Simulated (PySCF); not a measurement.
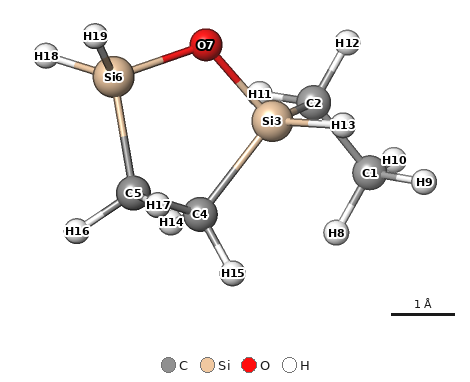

Figure 1. The structure as given in the input (ball-and-stick view, seen at a tilt; atoms are numbered from 1 in the order of the input). Bond lengths as drawn: C–C 1.53 to 1.54 Å, C–H 1.10 to 1.11 Å, C–Si 1.87 to 1.90 Å, H–Si 1.49 to 1.50 Å and O–Si 1.68 to 1.69 Å.

**Two runs on C$_{4}$H$_{12}$OSi$_{2}$**

System: C$_{4}$H$_{12}$OSi$_{2}$.
Method of run A: GIAO PBE0/pcSseg-1 NMR shielding, non-relativistic, IEF-PCM acetonitrile (PySCF 2.14.0).

The geometry comes from this level: PBE0-D3(BJ)/def2-SVP. Text and figures count atoms from 1; the logs count them from 0 in places.

The input, run A:
```
{"job": {"kind": "nmr", "xc": "PBE0", "basis": "pcSseg-1", "solvent": "acetonitrile", "pop": true}, "charge": 0, "multiplicity": 1}
C      2.862810     0.045657    -0.431336
C      1.863662     0.068901     0.723650
Si     0.208788    -0.692213     0.287918
C     -0.743652     0.252736    -1.056534
C     -2.247087     0.132734    -0.723343
Si    -2.380742     0.099528     1.168517
O     -0.881860    -0.545387     1.564411
H      2.494120     0.613593    -1.300901
H      3.062177    -0.982223    -0.775904
H      3.830745     0.485451    -0.144606
H      1.673511     1.103134     1.059495
H      2.267695    -0.465765     1.600376
H      0.386570    -2.139677    -0.054728
H     -0.424139     1.308932    -0.992485
H     -0.515973    -0.078860    -2.082415
H     -2.849907     0.925870    -1.194609
H     -2.644644    -0.826715    -1.098361
H     -2.527871     1.460755     1.769998
H     -3.480462    -0.772924     1.674837
```

The first line tells a small driver script what to run in PySCF; the rest is the geometry in Å.

Launched with:
```bash
OMP_NUM_THREADS=1 python <driver script> task.json out
```

Hardware: 1 CPU thread, shared host.

Output (run A):
```
coarse grid: 16120 points
cycle   1  E = -813.2051642647  dE =  5.177e-01  |g| = 8.209e-01  |ddm| = 3.835e+00
cycle   2  E = -813.0214924560  dE =  1.837e-01  |g| = 1.274e+00  |ddm| = 1.725e+00
cycle   3  E = -813.3342896402  dE = -3.128e-01  |g| = 1.406e-01  |ddm| = 1.219e+00
cycle   4  E = -813.3381040853  dE = -3.814e-03  |g| = 4.417e-02  |ddm| = 1.396e-01
cycle   5  E = -813.3385819148  dE = -4.778e-04  |g| = 6.237e-03  |ddm| = 3.944e-02
cycle   6  E = -813.3385895401  dE = -7.625e-06  |g| = 2.063e-03  |ddm| = 8.050e-03
final grid: 144360 points
cycle   7  E = -813.3897877020  dE = -1.975e-05  |g| = 1.093e-02  |ddm| = 2.268e-02
cycle   8  E = -813.3897575221  dE =  3.018e-05  |g| = 1.641e-02  |ddm| = 2.071e-02
cycle   9  E = -813.3898135855  dE = -5.606e-05  |g| = 1.516e-03  |ddm| = 1.248e-02
cycle  10  E = -813.3898140347  dE = -4.492e-07  |g| = 1.921e-04  |ddm| = 1.273e-03
cycle  11  E = -813.3898140420  dE = -7.297e-09  |g| = 5.004e-05  |ddm| = 2.039e-04
cycle  12  E = -813.3898140424  dE = -4.470e-10  |g| = 2.148e-05  |ddm| = 5.911e-05
converged SCF energy = -813.3898140424

GIAO shielding tensors (ppm)
atom      isotropic    diamagn.    paramagn.     s11        s22        s33       span
  0 C      178.849     246.177     -67.328    171.971    176.672    187.905     15.934
  1 C      174.871     256.212     -81.341    167.848    174.993    181.772     13.925
  2 Si     326.679     881.896    -555.217    269.228    341.673    369.138     99.910
  3 C      175.763     257.624     -81.862    170.130    174.643    182.516     12.386
  4 C      176.564     252.708     -76.144    162.875    175.076    191.740     28.865
  5 Si     350.051     878.980    -528.929    290.400    340.284    419.470    129.069
  6 O      291.639     400.671    -109.032    228.434    318.685    327.798     99.364
  7 H       30.528      30.568      -0.040     25.158     30.283     36.142     10.984
  8 H       30.395      28.924       1.471     25.871     28.357     36.958     11.087
  9 H       29.995      26.885       3.110     24.861     27.178     37.947     13.086
 10 H       30.626      33.273      -2.648     26.329     29.680     35.868      9.540
 11 H       30.185      30.714      -0.529     25.001     29.068     36.485     11.483
 12 H       26.473      30.829      -4.356     23.123     24.742     31.553      8.430
 13 H       30.541      34.618      -4.077     25.356     29.378     36.889     11.533
 14 H       30.060      32.691      -2.632     24.470     28.659     37.050     12.580
 15 H       30.115      29.014       1.101     24.894     27.258     38.193     13.298
 16 H       30.146      30.009       0.137     25.375     27.328     37.734     12.359
 17 H       26.395      28.793      -2.398     22.855     24.096     32.234      9.379
 18 H       26.238      27.627      -1.388     22.867     23.903     31.945      9.078
```

For run B the input was changed thus:
```diff
-"solvent": "acetonitrile"
-"pop": true
+"solvent": "methanol"
+"pop": false
```

What does this change do to the results?

The total energy of run B is 0.01 kcal/mol higher: the change of the electrostatic solvation energy at this fixed geometry, without cavity or dispersion terms. No shielding changes by as much as 0.05 ppm. The number of SCF iterations is the same.

Output (run B):
```
coarse grid: 16120 points
cycle   1  E = -813.2051267978  dE =  5.178e-01  |g| = 8.209e-01  |ddm| = 3.835e+00
cycle   2  E = -813.0213232726  dE =  1.838e-01  |g| = 1.274e+00  |ddm| = 1.726e+00
cycle   3  E = -813.3342644653  dE = -3.129e-01  |g| = 1.407e-01  |ddm| = 1.220e+00
cycle   4  E = -813.3380828259  dE = -3.818e-03  |g| = 4.419e-02  |ddm| = 1.396e-01
cycle   5  E = -813.3385611532  dE = -4.783e-04  |g| = 6.242e-03  |ddm| = 3.946e-02
cycle   6  E = -813.3385687918  dE = -7.639e-06  |g| = 2.064e-03  |ddm| = 8.058e-03
final grid: 144360 points
cycle   7  E = -813.3897670403  dE = -1.974e-05  |g| = 1.093e-02  |ddm| = 2.268e-02
cycle   8  E = -813.3897368389  dE =  3.020e-05  |g| = 1.642e-02  |ddm| = 2.071e-02
cycle   9  E = -813.3897929292  dE = -5.609e-05  |g| = 1.517e-03  |ddm| = 1.248e-02
cycle  10  E = -813.3897933787  dE = -4.495e-07  |g| = 1.922e-04  |ddm| = 1.273e-03
cycle  11  E = -813.3897933860  dE = -7.302e-09  |g| = 5.006e-05  |ddm| = 2.040e-04
cycle  12  E = -813.3897933865  dE = -4.479e-10  |g| = 2.149e-05  |ddm| = 5.913e-05
converged SCF energy = -813.3897933865

GIAO shielding tensors (ppm)
atom      isotropic    diamagn.    paramagn.     s11        s22        s33       span
  0 C      178.845     246.177     -67.332    171.967    176.669    187.901     15.935
  1 C      174.868     256.211     -81.343    167.847    174.989    181.767     13.919
  2 Si     326.692     881.895    -555.204    269.250    341.664    369.161     99.912
  3 C      175.760     257.624     -81.864    170.129    174.640    182.511     12.383
  4 C      176.562     252.708     -76.146    162.876    175.073    191.737     28.861
  5 Si     350.061     878.980    -528.919    290.422    340.281    419.480    129.058
  6 O      291.620     400.666    -109.046    228.398    318.668    327.794     99.397
  7 H       30.528      30.569      -0.040     25.159     30.284     36.142     10.983
  8 H       30.396      28.925       1.471     25.871     28.357     36.958     11.087
  9 H       29.995      26.885       3.110     24.862     27.178     37.947     13.085
 10 H       30.626      33.274      -2.648     26.330     29.680     35.869      9.539
 11 H       30.184      30.714      -0.529     25.001     29.067     36.485     11.483
 12 H       26.473      30.828      -4.355     23.123     24.742     31.553      8.431
 13 H       30.543      34.619      -4.076     25.358     29.379     36.890     11.532
 14 H       30.060      32.692      -2.632     24.471     28.660     37.050     12.579
 15 H       30.116      29.015       1.101     24.895     27.260     38.193     13.297
 16 H       30.146      30.010       0.137     25.376     27.328     37.735     12.359
 17 H       26.395      28.793      -2.398     22.855     24.096     32.234      9.379
 18 H       26.238      27.626      -1.388     22.867     23.903     31.945      9.078
```

The two runs side by side:

| quantity | run A | run B |
| --- | --- | --- |
| outcome | converged | converged |
| total energy (hartree) | −813.389814 | −813.389793 |
| HOMO (eV) | −7.90 | −7.90 |
| LUMO (eV) | 0.64 | 0.64 |
| dipole moment (D) | 2.30 | 2.30 |
| shielding of C1 (ppm) | 178.8 | 178.8 |
| shielding of C2 (ppm) | 174.9 | 174.9 |
| shielding of Si3 (ppm) | 326.7 | 326.7 |
| shielding of C4 (ppm) | 175.8 | 175.8 |
| shielding of C5 (ppm) | 176.6 | 176.6 |
| shielding of Si6 (ppm) | 350.1 | 350.1 |
| shielding of O7 (ppm) | 291.6 | 291.6 |
| SCF iterations | 12 | 12 |
| basis functions | 193 | 193 |
| wall time (shared host) | 23 s | 21 s |

Hardware for the timed runs behind this: one thread of Arm Neoverse V2. The machines were shared with other jobs.
